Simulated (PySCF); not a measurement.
**C2H5AsSe (SMILES C1[AsH]C[Se]1): levels of theory compared**

Wanted: a comparison of 6 runs (HF/STO-3G, HF/def2-SVP, B3LYP/6-31G*, B3LYP/def2-TZVP, B2PLYP/pcseg-2) of C2H5AsSe. The job is set up through a Python script.

The results are computed with PySCF 2.14.0.

## 1. The structure to begin with

C2H5AsSe has 9 atoms, charge 0, and is taken as a singlet. SMILES: `C1[AsH]C[Se]1`. The shape comes from GFN2-xTB, which is rough for such elements, and wasn't checked as a minimum.

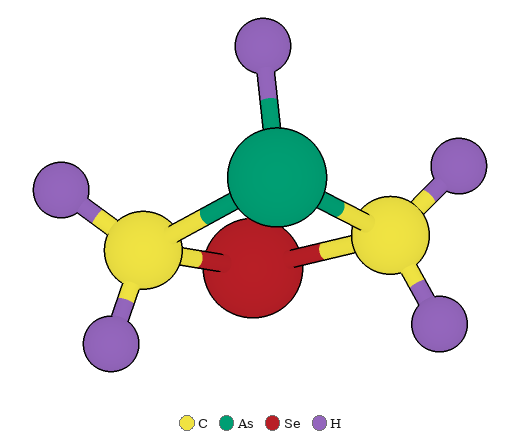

The structure, seen from a chosen angle (carbon yellow, arsenic teal, selenium red, hydrogen purple).

## 2. Energy and forces at HF/STO-3G (run 1)

Contents of run.py:

```python
import pyscf.grad
from pyscf import gto

mol = gto.M(
    atom=[
    ('C', (-0.599300, 0.891460, -0.786870)),
    ('As', (1.077550, 0.770090, 0.293790)),
    ('C', (0.188040, -0.884160, 0.977930)),
    ('Se', (-1.229320, -0.948400, -0.405640)),
    ('H', (-0.469890, 1.069750, -1.854320)),
    ('H', (-1.311650, 1.614500, -0.383340)),
    ('H', (1.815370, 0.022370, -0.788620)),
    ('H', (-0.266770, -0.746860, 1.961400)),
    ('H', (0.795960, -1.788760, 0.985680)),
],
    spin=0,
    verbose=4,
    basis='sto-3g',
    max_memory=1860,
)

calc0 = mol.RHF()
calc0.conv_tol = 1e-10
calc0.kernel()
if not calc0.converged:
    calc0 = calc0.newton().run(calc0.mo_coeff, calc0.mo_occ)

energy = calc0.e_tot
print('Final energy', energy)
grad = calc0.Gradients().kernel()
calc0.analyze()
```

Started as:

```console
$ OMP_NUM_THREADS=1 python run.py
```

Standard output:

```text
PySCF version 2.14.0

[... 76 lines left out ...]
Nuclear Repulsion Energy =             512.788872344208130
[... 12 lines left out ...]
MO #7   energy= -53.4575115972435  occ= 2
[... 10 lines left out ...]
MO #18  energy= -5.27774835278879  occ= 2
[... 10 lines left out ...]
MO #29  energy= -1.15068771516514  occ= 2
[... 10 lines left out ...]
MO #40  energy= -0.366588722632677 occ= 2
[... 10 lines left out ...]
MO #51  energy= 0.728114711085036  occ= 0
[... 63 lines left out ...]
Dipole moment(X, Y, Z, Debye):  1.09460,  0.63890,  0.15504
```

It took 7.2 s on 1 thread of Intel Xeon at 2.70GHz, shared host; peak memory 0.13 GiB.

## 3. Energy and gradient at HF/def2-SVP (run 2)

Contents of run.py:

```python
import pyscf.grad
from pyscf import gto

mol = gto.Mole()
mol.atom = '''
C       -0.599300       0.891460      -0.786870
As       1.077550       0.770090       0.293790
C        0.188040      -0.884160       0.977930
Se      -1.229320      -0.948400      -0.405640
H       -0.469890       1.069750      -1.854320
H       -1.311650       1.614500      -0.383340
H        1.815370       0.022370      -0.788620
H       -0.266770      -0.746860       1.961400
H        0.795960      -1.788760       0.985680
'''
mol.charge = 0
mol.basis = 'def2-svp'
mol.max_memory = 1860
mol.verbose = 4
mol.build()

hf = mol.RHF()
hf.conv_tol = 1e-10
hf.kernel()
if not hf.converged:
    hf = hf.newton().run(hf.mo_coeff, hf.mo_occ)

e_tot = hf.e_tot
print(f'total energy: {e_tot:.8f} hartree')
grad = hf.Gradients().kernel()
dip = hf.dip_moment()
pop, q = hf.mulliken_pop()
```

Started as:

```console
$ OMP_NUM_THREADS=1 python run.py
```

Standard output:

```text
PySCF version 2.14.0

[... 65 lines left out ...]
converged SCF energy = -4712.01725914725
total energy: -4712.01725915 hartree
[... 11 lines left out ...]
Dipole moment(X, Y, Z, Debye):  0.73828,  0.54697,  0.22144
[... 127 lines left out ...]
charge of    8H =      0.09985
```

Wall time 39 s (1 thread of Intel Xeon at 2.70GHz, shared host); peak memory 0.3 GiB.

Runs 3 to 5 aren't shown in full; the table further down has their settings and results.

## 4. The energy at B2PLYP/pcseg-2 (run 6)

Contents of run.py:

```python
from pyscf import gto, dft, mp

mol = gto.Mole()
mol.atom = '''
C       -0.599300       0.891460      -0.786870
As       1.077550       0.770090       0.293790
C        0.188040      -0.884160       0.977930
Se      -1.229320      -0.948400      -0.405640
H       -0.469890       1.069750      -1.854320
H       -1.311650       1.614500      -0.383340
H        1.815370       0.022370      -0.788620
H       -0.266770      -0.746860       1.961400
H        0.795960      -1.788760       0.985680
'''
mol.charge = 0
mol.basis = 'pcseg-2'
mol.max_memory = 1860
mol.verbose = 4
mol.build()

ks = dft.RKS(mol)
ks.xc = '0.53*HF + 0.47*B88, 0.73*LYP'
ks.conv_tol = 1e-10
ks.grids.level = 5
ks.kernel()
if not ks.converged:
    ks = ks.newton().run(ks.mo_coeff, ks.mo_occ)

pt = mp.MP2(ks, frozen=20).run()
e_final = ks.e_tot + 0.27 * pt.e_corr
print('PT2 part  %.8f' % (0.27 * pt.e_corr))
print('E = %.10f Eh' % e_final)
dip = ks.dip_moment()
pop, q = ks.mulliken_pop()
```

Started as:

```console
$ OMP_NUM_THREADS=1 python run.py
```

Standard output:

```text
PySCF version 2.14.0

[... 79 lines left out ...]
converged SCF energy = -4715.60163769741
[... 10 lines left out ...]
Dipole moment(X, Y, Z, Debye):  0.67981,  0.54466,  0.24512
[... 226 lines left out ...]
charge of    8H =      0.04291
```

Run time: 12 min. Hardware: 1 thread of Intel Xeon at 2.70GHz, shared host; peak memory 1.6 GiB.

## 5. All runs side by side

| run | level | integration grid | Cartesian functions | energy (Eh) | dipole moment (D) | HOMO energy (eV) | LUMO energy (eV) | wall time |
| --- | --- | --- | --- | --- | --- | --- | --- | --- |
| 1 | HF/STO-3G | – | no | -4660.569892 | 1.28 | -6.50 | 7.50 | 7.2 s |
| 2 | HF/def2-SVP | – | no | -4712.017259 | 0.95 | -8.67 | 2.47 | 39 s |
| 3 | B3LYP/6-31G* (spherical functions) | 5 | no | -4716.102308 | 0.82 | -5.76 | -1.18 | 73 s |
| 4 | B3LYP/6-31G* (Cartesian functions) | 5 | yes | -4716.117336 | 0.82 | -5.76 | -1.18 | 82 s |
| 5 | B3LYP/def2-TZVP | 5 | no | -4716.729719 | 0.88 | -5.91 | -1.36 | 4.1 min |
| 6 | B2PLYP/pcseg-2 | 5 | no | -4715.856557 | 0.90 | -7.08 | -0.11 | 12 min |

## 6. Outcome

| quantity | value |
| --- | --- |
| run 6: total energy | -4715.85656 Eh |
| run 6: dipole moment (SCF part) | 0.90 D |
| run 6: HOMO energy (SCF part's orbitals) | -7.08 eV |
| run 6: LUMO energy (SCF part's orbitals) | -0.11 eV |
| run 6: HOMO–LUMO gap (SCF part's orbitals) | 6.97 eV |

**Reading.** The dipole moment (its size) runs from 0.82 D (B3LYP/6-31G*) to 1.28 D (HF/STO-3G). The two ends differ in method and basis. The HOMO–LUMO gap runs from 4.55 eV (B3LYP/def2-TZVP) to 14.00 eV (HF/STO-3G). Totals of different functionals can't be ranked against each other. In run 1 the basis is minimal, so the values are rough. All runs together took 20 min, the longest 12 min.
